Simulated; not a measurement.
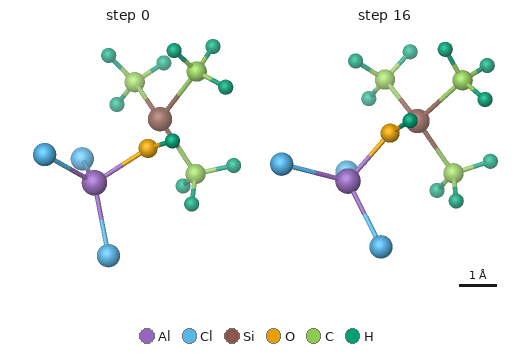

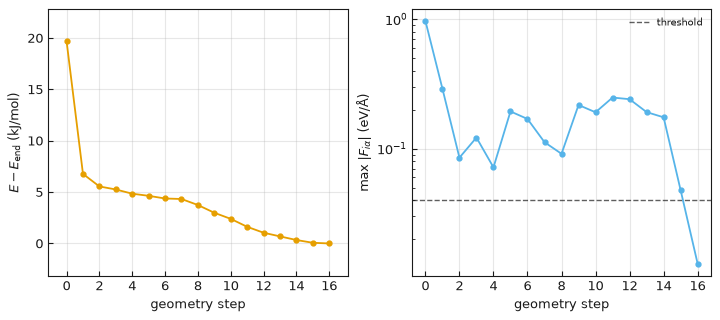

First and last geometry of a constrained relaxation of C₃H₁₀AlCl₃OSi, with the history of the run. The picture is a ball-and-stick view, seen from a free direction.

The reaction that was planned forms Al1–O6, Cl2–Si5 and breaks Al1–Cl2, Si5–O6 (atoms numbered from 1 in input order).

Computed with an electronic-structure code, RKS PBE0-D4/def2-SVP.

The input:
```yaml
crystal:
  periodic: [false, false, false]
  atoms:
    - {symbol: Al, position_ang: [-2.167100, -0.755600, -1.621300]}
    - {symbol: Cl, position_ang: [-0.322700, 0.269800, -2.172300]}
    - {symbol: Cl, position_ang: [-2.152900, -2.709800, -2.261500]}
    - {symbol: Cl, position_ang: [-3.829100, 0.387500, -1.999500]}
    - {symbol: Si, position_ang: [0.405700, 0.228500, 0.133200]}
    - {symbol: O, position_ang: [-1.582300, -0.603000, 0.040100]}
    - {symbol: C, position_ang: [1.578300, 1.654900, -0.368400]}
    - {symbol: C, position_ang: [-0.147900, 0.771300, 1.890900]}
    - {symbol: C, position_ang: [1.236000, -1.475900, 0.039600]}
    - {symbol: H, position_ang: [-1.968400, -0.826900, 0.884400]}
    - {symbol: H, position_ang: [2.314200, 1.814300, 0.412400]}
    - {symbol: H, position_ang: [2.109300, 1.449100, -1.291600]}
    - {symbol: H, position_ang: [1.043000, 2.589700, -0.505700]}
    - {symbol: H, position_ang: [-0.454800, -0.064700, 2.513300]}
    - {symbol: H, position_ang: [0.674100, 1.266200, 2.396800]}
    - {symbol: H, position_ang: [-0.974800, 1.475400, 1.855000]}
    - {symbol: H, position_ang: [1.666000, -1.751600, 0.997100]}
    - {symbol: H, position_ang: [2.040100, -1.469000, -0.689400]}
    - {symbol: H, position_ang: [0.533200, -2.250100, -0.253100]}
basis:
  gaussian: {orbitals: def2-SVP}
hamiltonian: {xc: pbe0, dispersion: d4}
relax: {f_tol: 0.04, max_steps: 150, escape_saddle: false, constraints: [{distance: [0, 5]}, {distance: [1, 4]}, {distance: [0, 1]}, {distance: [4, 5]}]}
```

Launched with:
```bash
dft run in.yaml --threads 4 --pin off --events-out ev --progress --plain --max-ram 46080MiB --backend cuda --devices 0, --max-vram 37GiB
```

> What do the curves and the structures tell?

It converged. The energy falls by 19.7 kJ/mol in 16 geometry steps. Largest force component left free by the constraints: 0.97 eV/Å at the start, 0.013 eV/Å at the end. The largest moves after the best rigid fit, 0.76 Å, are those of Cl4, H10 and H15. By element the largest moves are H 0.76 Å, Cl 0.75 Å, O 0.58 Å, C 0.39 Å, Al 0.12 Å, Si 0.07 Å. Near-neighbour distances that change, for instance: Al1–Cl3 2.056 → 2.113 Å, Al1–Cl4 2.052 → 2.105 Å, Si5–C7 1.913 → 1.871 Å, Si5–C9 1.898 → 1.868 Å. Bond angles that change, for instance: C8–Si5–C9 115.1° → 105.4°, C7–Si5–C9 112.9° → 121.6°, Al1–O6–H10 132.6° → 130.1°. Among other motions, torsion angles change about Si5–C8 by about 25°.

Time and hardware: the PBE0-D4/def2-SVP run behind this (19 atoms in its input) took 36 s of wall time on one NVIDIA H100 GPU, with 4 threads of AMD EPYC 7R13. The host and GPU were shared, so the time is rough. The program was a development build.
